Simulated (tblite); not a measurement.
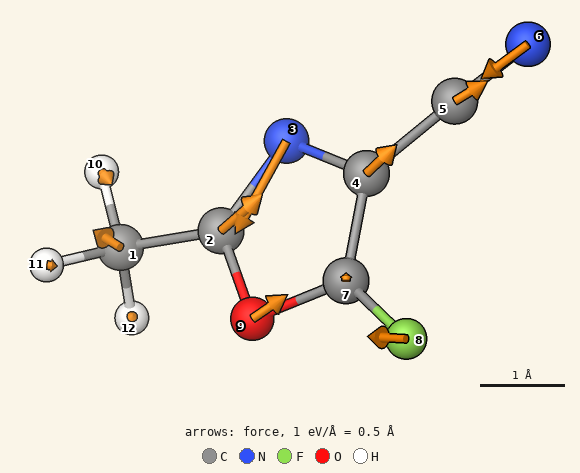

Starting geometry of C₅H₃FN₂O with the computed forces as orange arrows. The picture is a ball-and-stick view, seen at a tilt.

Method: GFN2-xTB geometry optimisation, gas phase (tblite). 

**Is this structure relaxed? If not, where do the atoms go?**

It isn't relaxed: the largest force vector, on N3, is 2.56 eV/Å. The final displacements follow the starting forces only in part (cosine between the two patterns 0.44). F8 moves most after the best rigid fit: 0.13 Å. By element the largest moves are F 0.13 Å, H 0.08 Å, N 0.08 Å, C 0.04 Å, O 0.04 Å. Some distances before and after: C2–N3 1.328 → 1.288 Å, C7–F8 1.340 → 1.315 Å, C7–O9 1.362 → 1.339 Å, C1–H10 1.103 → 1.085 Å. Bond angles that change, for instance: F8–C7–O9 125.5° → 117.9°, C4–C7–F8 126.7° → 132.5°, N3–C4–C7 110.4° → 106.7°. Over 30 geometry steps the energy falls by 4.36 kcal/mol. Cost: 0.23 s on 1 thread of Intel(R) Xeon(R) Processor @ 2.70GHz, with other jobs on the host.
